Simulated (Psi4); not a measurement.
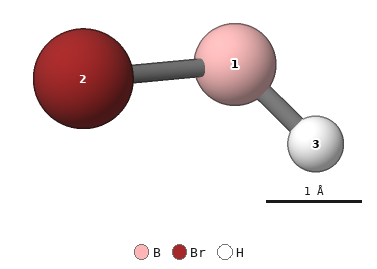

The input geometry (ball-and-stick view, seen at a tilt; atoms are numbered from 1 in the order of the input). Bond lengths as drawn: B–Br 1.87 Å and B–H 1.19 Å.

## Run report: BHBr, energy and gradient calculation

The run: energy and gradient calculation of BHBr, multiplicity 2. Method and program: TPSSh/def2-TZVPP, UKS (Psi4 1.11).

The geometry comes from this level: PBE0-D4/def2-TZVP.

### Input file (run.py)
```python
import psi4

psi4.set_memory('1600 MB')
psi4.set_num_threads(1)
psi4.core.set_output_file('bbrh.out', False)

m = psi4.geometry("""
0 2
B     -0.094500    -0.523000    -0.115700
Br     1.181000     0.563200     0.709800
H     -1.097400    -0.105000    -0.607300
symmetry c1
""")

psi4.set_options({
    'basis': 'def2-TZVPP',
    'reference': 'uks',
    'scf_type': 'df',
    'orbital_optimizer_package': 'ooo',
})

E = psi4.gradient('tpssh')
print('gradient / Eh bohr^-1')
print(E.np.round(6))
```

Launch command:
```bash
python run.py
```

### Output
```
gradient() will perform analytic gradient computation.

   => Loading Basis Set <=

    Name: DEF2-TZVPP
    Role: ORBITAL
    Keyword: BASIS

         ---------------------------------------------------------
                                   SCF
                              UKS Reference
                        1 Threads,   1525 MiB Core
         ---------------------------------------------------------

  ==> Geometry <==

    Molecular point group: c1
    Full point group: Cs

    Geometry (in Angstrom), charge = 0, multiplicity = 2:

       Center              X                  Y                   Z               Mass
    ------------   -----------------  -----------------  -----------------  -----------------
         B           -1.302180123604    -0.952886260742     0.000000000000    11.009305360000
         BR           0.212538433021     0.139729240803    -0.000000000000    78.918337600000
         H           -2.418159023378    -0.532417397139    -0.000000000000     1.007825032230

  Running in c1 symmetry.

  Rotational constants: A =     19.86685  B =      0.43113  C =      0.42198 [cm^-1]
  Rotational constants: A = 595593.16771  B =  12925.05645  C =  12650.52551 [MHz]
  Nuclear repulsion =   58.623728353523035

  Charge       = 0
  Multiplicity = 2
  Electrons    = 41
  Nalpha       = 21
  Nbeta        = 20

  ==> Algorithm <==

  SCF Algorithm Type is DF.
  DIIS enabled.
  MOM disabled.
  Fractional occupation disabled.
  Guess Type is SAD.
  Energy threshold   = 1.00e-08
  Density threshold  = 1.00e-08
  Integral threshold = 1.00e-12

  ==> Primary Basis <==

  Basis Set: DEF2-TZVPP
    Blend: DEF2-TZVPP
    Number of shells: 33
    Number of basis functions: 93
    Number of Cartesian functions: 106
    Spherical Harmonics?: true
    Max angular momentum: 3

  ==> DFT Potential <==

   => LibXC <=

    Version 7.1.2

   => Composite Functional: TPSSH <=

    TPSSh Hyb-GGA Exchange-Correlation Functional

    Deriv               =              1
    GGA                 =           TRUE
    Meta                =           TRUE

    Exchange Hybrid     =           TRUE
    MP2 Hybrid          =          FALSE

   => Exchange Functionals <=

    0.9000   Tao, Perdew, Staroverov & Scuseria

   => Exact (HF) Exchange <=

    0.1000               HF

   => Correlation Functionals <=

    1.0000   Tao, Perdew, Staroverov & Scuseria

   => LibXC Density Thresholds  <==

    XC_HYB_MGGA_XC_TPSSH:  1.00E-15

   => Molecular Quadrature <=

    Radial Scheme          =       TREUTLER
    Pruning Scheme         =           NONE
    Nuclear Scheme         =       TREUTLER

    Blocking Scheme        =         OCTREE
    BS radius alpha        =              1
    Pruning alpha          =              1
    Radial Points          =             75
    Spherical Points       =            302
    Total Points           =          65025
    Total Blocks           =            557
    Max Points             =            256
    Max Functions          =             93
    Weights Tolerance      =       1.00E-15

   => Loading Basis Set <=

    Name: (DEF2-TZVPP AUX)
    Role: JKFIT
    Keyword: DF_BASIS_SCF

  ==> Integral Setup <==

  DFHelper Memory: AOs need 0.026 GiB; user supplied 0.751 GiB.
  SCF_SUBTYPE=INCORE selected. In-core MEM_DF algorithm will be used.
  Using in-core AOs.

  ==> MemDFJK: Density-Fitted J/K Matrices <==

    J tasked:                   Yes
    K tasked:                   Yes
    wK tasked:                   No
    Memory [MiB]:               769
    Algorithm:                 Core
    Schwarz Cutoff:           1E-12
    Mask sparsity (%):       0.6243
    Fitting Condition:        1E-10

   => Auxiliary Basis Set <=

  Basis Set: (DEF2-TZVPP AUX)
    Blend: DEF2-UNIVERSAL-JKFIT
    Number of shells: 91
    Number of basis functions: 359
    Number of Cartesian functions: 480
    Spherical Harmonics?: true
    Max angular momentum: 5

  Cached 100.0% of DFT collocation blocks in 0.366 [GiB].

  Minimum eigenvalue in the overlap matrix is 1.4984369253E-03.
  Reciprocal condition number of the overlap matrix is 2.9653423789E-04.
    Using symmetric orthogonalization.

  ==> Pre-Iterations <==

  SCF Guess: Superposition of Atomic Densities via on-the-fly atomic UHF (no occupation information).

   -------------------------
    Irrep   Nso     Nmo
   -------------------------
     A         93      93
   -------------------------
    Total      93      93
   -------------------------

  ==> Iterations <==

                           Total Energy        Delta E     RMS |[F,P]|

   @DF-UKS iter SAD: -2597.81367694992514   -2.59781e+03   0.00000e+00
   @DF-UKS iter   1: -2599.14720395002360   -2.59915e+03   1.62423e-02 ADIIS+DIIS
   @DF-UKS iter   2: -2599.18431072551812   -3.71068e-02   1.56738e-02 EDIIS+DIIS
   @DF-UKS iter   3: -2599.47254269176801   -2.88232e-01   6.66793e-04 EDIIS+DIIS
   @DF-UKS iter   4: -2599.47254269176801    0.00000e+00   7.94732e-04 EDIIS+DIIS
   @DF-UKS iter   5: -2599.47514993940513   -2.60725e-03   1.43279e-04 EDIIS+DIIS
   @DF-UKS iter   6: -2599.47525636233195   -1.06423e-04   2.30201e-05 DIIS
   @DF-UKS iter   7: -2599.47525827232175   -1.90999e-06   7.63626e-06 DIIS
   @DF-UKS iter   8: -2599.47525859980988   -3.27488e-07   1.23975e-06 DIIS
   @DF-UKS iter   9: -2599.47525862020984   -2.04000e-08   7.40339e-07 DIIS
   @DF-UKS iter  10: -2599.47525862344673   -3.23689e-09   5.46479e-07 DIIS
   @DF-UKS iter  11: -2599.47525862537441   -1.92767e-09   8.61592e-08 DIIS
   @DF-UKS iter  12: -2599.47525862542125   -4.68390e-11   2.73622e-08 DIIS
   @DF-UKS iter  13: -2599.47525862542125    0.00000e+00   1.40367e-08 DIIS
   @DF-UKS iter  14: -2599.47525862542125    0.00000e+00   4.92165e-09 Converged
  Energy and wave function converged.

  ==> Post-Iterations <==

   Electrons on quadrature grid:
      Nalpha   =   20.9999998531 ; deviation = -1.469e-07
      Nbeta    =   19.9999997647 ; deviation = -2.353e-07
      Ntotal   =   40.9999996178 ; deviation = -3.822e-07

   @Spin Contamination Metric:   3.617809876E-03
   @S^2 Expected:                7.500000000E-01
   @S^2 Observed:                7.536178099E-01
   @S   Expected:                5.000000000E-01
   @S   Observed:                5.000000000E-01

    Orbital Energies [Eh]
    ---------------------

    Alpha Occupied:

       1A   -482.579445     2A    -62.294078     3A    -56.079310
       4A    -56.077975     5A    -56.077150     6A     -8.641426
       7A     -6.774692     8A     -6.459312     9A     -6.455117
      10A     -6.452416    11A     -2.584042    12A     -2.582986
      13A     -2.580952    14A     -2.577576    15A     -2.577357
      16A     -0.788438    17A     -0.493188    18A     -0.387359
      19A     -0.329508    20A     -0.326030    21A     -0.205742

    Alpha Virtual:

      22A     -0.098493    23A      0.040213    24A      0.055931
      25A      0.107673    26A      0.121374    27A      0.130767
      28A      0.141356    29A      0.205559    30A      0.246225
      31A      0.246815    32A      0.258845    33A      0.261056
      34A      0.314545    35A      0.353674    36A      0.415792
      37A      0.442161    38A      0.488105    39A      0.533200
      40A      0.582934    41A      0.618968    42A      0.671579
      43A      0.730709    44A      0.813587    45A      0.891109
      46A      0.905749    47A      0.947581    48A      1.008127
      49A      1.070326    50A      1.223598    51A      1.256316
      52A      1.303642    53A      1.304620    54A      1.354916
      55A      1.388880    56A      1.446639    57A      1.465965
      58A      1.487680    59A      1.498949    60A      1.580649
      61A      1.604728    62A      1.608641    63A      1.668906
      64A      1.688821    65A      1.758495    66A      1.805716
      67A      1.819495    68A      1.851039    69A      1.917287
      70A      1.922871    71A      2.019576    72A      2.076936
      73A      2.238036    74A      2.338667    75A      2.426330
      76A      2.480155    77A      2.706435    78A      3.124270
      79A      3.534922    80A      3.556843    81A      3.947974
      82A      3.980887    83A      3.983299    84A      4.042566
      85A      4.098627    86A      4.150320    87A      4.214189
      88A      4.318006    89A      4.480599    90A      4.517195
      91A      4.715467    92A      7.428146    93A     14.018185

    Beta Occupied:

       1A   -482.579204     2A    -62.293953     3A    -56.079022
       4A    -56.077971     5A    -56.076743     6A     -8.641048
       7A     -6.762656     8A     -6.458818     9A     -6.455095
      10A     -6.451630    11A     -2.583677    12A     -2.582747
      13A     -2.580128    14A     -2.577136    15A     -2.576802
      16A     -0.784500    17A     -0.474081    18A     -0.378223
      19A     -0.327561    20A     -0.310592

    Beta Virtual:

      21A     -0.084756    22A     -0.072039    23A      0.051493
      24A      0.061594    25A      0.113795    26A      0.140968
      27A      0.150082    28A      0.161386    29A      0.214137
      30A      0.252402    31A      0.260002    32A      0.264018
      33A      0.266674    34A      0.320373    35A      0.366481
      36A      0.443778    37A      0.468813    38A      0.498064
      39A      0.555840    40A      0.595813    41A      0.630357
      42A      0.684820    43A      0.754111    44A      0.852468
      45A      0.911055    46A      0.926372    47A      0.960470
      48A      1.018848    49A      1.085025    50A      1.229289
      51A      1.264607    52A      1.306573    53A      1.307744
      54A      1.367366    55A      1.413485    56A      1.456645
      57A      1.473792    58A      1.492215    59A      1.507787
      60A      1.581398    61A      1.609959    62A      1.615031
      63A      1.680825    64A      1.709882    65A      1.809338
      66A      1.835715    67A      1.860737    68A      1.888097
      69A      1.943662    70A      1.955146    71A      2.059854
      72A      2.114478    73A      2.282584    74A      2.362019
      75A      2.441571    76A      2.510457    77A      2.726167
      78A      3.180504    79A      3.555806    80A      3.574469
      81A      3.973528    82A      3.983268    83A      4.018281
      84A      4.077835    85A      4.103550    86A      4.169241
      87A      4.223774    88A      4.409658    89A      4.610999
      90A      4.614294    91A      4.791344    92A      7.430196
      93A     14.040397

    Final Occupation by Irrep:
              A
    DOCC [    20 ]
    SOCC [     1 ]
    NA   [    21 ]
    NB   [    20 ]

  @DF-UKS Final Energy: -2599.47525862541625

   => Energetics <=

    Nuclear Repulsion Energy =             58.6237283535230347
    One-Electron Energy =               -3731.3900056918387236
    Two-Electron Energy =                1159.5378372366569693
    DFT Exchange-Correlation Energy =     -86.2468185237574971
    Empirical Dispersion Energy =           0.0000000000000000
    VV10 Nonlocal Energy =                  0.0000000000000000
    Total Energy =                      -2599.4752586254162452

  UHF NO Occupations:
  HONO-2 :   19  A 1.9993176
  HONO-1 :   20  A 1.9991930
  HONO-0 :   21  A 1.0000000
  LUNO+0 :   22  A 0.0008070
  LUNO+1 :   23  A 0.0006824
  LUNO+2 :   24  A 0.0001688
  LUNO+3 :   25  A 0.0001342

Computation Completed

Properties will be evaluated at   0.000000,   0.000000,   0.000000 [a0]

Properties computed using the SCF density matrix

 Multipole Moments:

 ------------------------------------------------------------------------------------
     Multipole            Electronic (a.u.)      Nuclear  (a.u.)        Total (a.u.)
 ------------------------------------------------------------------------------------

 L = 1.  Multiply by 2.5417464519 to convert [e a0] to [Debye]
 Dipole X            :          2.7312928           -2.8160972           -0.0848044
 Dipole Y            :          0.9437029           -0.7678435            0.1758594
 Dipole Z            :          0.0000000           -0.0000000            0.0000000
 Magnitude           :                                                    0.1952391

 ------------------------------------------------------------------------------------

	total time  =          9 seconds =       0.15 minutes

         ------------------------------------------------------------
                                   SCF GRAD
         ------------------------------------------------------------

  ==> Geometry <==

    Molecular point group: c1
    Full point group: Cs

    Geometry (in Angstrom), charge = 0, multiplicity = 2:

       Center              X                  Y                   Z               Mass
    ------------   -----------------  -----------------  -----------------  -----------------
         B           -1.302180123604    -0.952886260742     0.000000000000    11.009305360000
         BR           0.212538433021     0.139729240803    -0.000000000000    78.918337600000
         H           -2.418159023378    -0.532417397139    -0.000000000000     1.007825032230

  Nuclear repulsion =   58.623728353523035

  ==> Basis Set <==

  Basis Set: DEF2-TZVPP
    Blend: DEF2-TZVPP
    Number of shells: 33
    Number of basis functions: 93
    Number of Cartesian functions: 106
    Spherical Harmonics?: true
    Max angular momentum: 3

  ==> DFJKGrad: Density-Fitted SCF Gradients <==

    Gradient:                    1
    J tasked:                  Yes
    K tasked:                  Yes
    wK tasked:                  No
    Integrals threads:           1
    Memory [MiB]:             1144
    Schwarz Cutoff:          1E-12
    Fitting Condition:       1E-10

   => Auxiliary Basis Set <=

  Basis Set: (DEF2-TZVPP AUX)
    Blend: DEF2-UNIVERSAL-JKFIT
    Number of shells: 91
    Number of basis functions: 359
    Number of Cartesian functions: 480
    Spherical Harmonics?: true
    Max angular momentum: 5

  ==> DFT Potential <==

   => LibXC <=

    Version 7.1.2

   => Composite Functional: TPSSH <=

    TPSSh Hyb-GGA Exchange-Correlation Functional

    Deriv               =              1
    GGA                 =           TRUE
    Meta                =           TRUE

    Exchange Hybrid     =           TRUE
    MP2 Hybrid          =          FALSE

   => Exchange Functionals <=

    0.9000   Tao, Perdew, Staroverov & Scuseria

   => Exact (HF) Exchange <=

    0.1000               HF

   => Correlation Functionals <=

    1.0000   Tao, Perdew, Staroverov & Scuseria

   => LibXC Density Thresholds  <==

    XC_HYB_MGGA_XC_TPSSH:  1.00E-15

   => Molecular Quadrature <=

    Radial Scheme          =       TREUTLER
    Pruning Scheme         =           NONE
    Nuclear Scheme         =       TREUTLER

    Blocking Scheme        =         OCTREE
    BS radius alpha        =              1
    Pruning alpha          =              1
    Radial Points          =             75
    Spherical Points       =            302
    Total Points           =          65025
    Total Blocks           =            557
    Max Points             =            256
    Max Functions          =             93
    Weights Tolerance      =       1.00E-15

  -Total Gradient:
     Atom            X                  Y                   Z
    ------   -----------------  -----------------  -----------------
       1        0.004026291931     0.002163566755     0.000000000002
       2       -0.003193879652    -0.002411567608     0.000000000000
       3       -0.000832532750     0.000211465588    -0.000000000001

	total time  =          1 seconds =       0.02 minutes
```

### Standard output
```
gradient / Eh bohr^-1
[[ 0.004026  0.002164  0.      ]
 [-0.003194 -0.002412  0.      ]
 [-0.000833  0.000211 -0.      ]]
```

### Key numbers

```tsv
quantity	value
outcome	converged
total energy	−2599.475259 hartree
basis functions	93
largest force	0.235 eV/Å
⟨S²⟩	0.754
dipole moment	0.50 D
hardware	1 thread of Intel Xeon (Granite Rapids), 128 GiB of memory available, shared host
wall time	11 s
peak memory	0.63 GiB
```
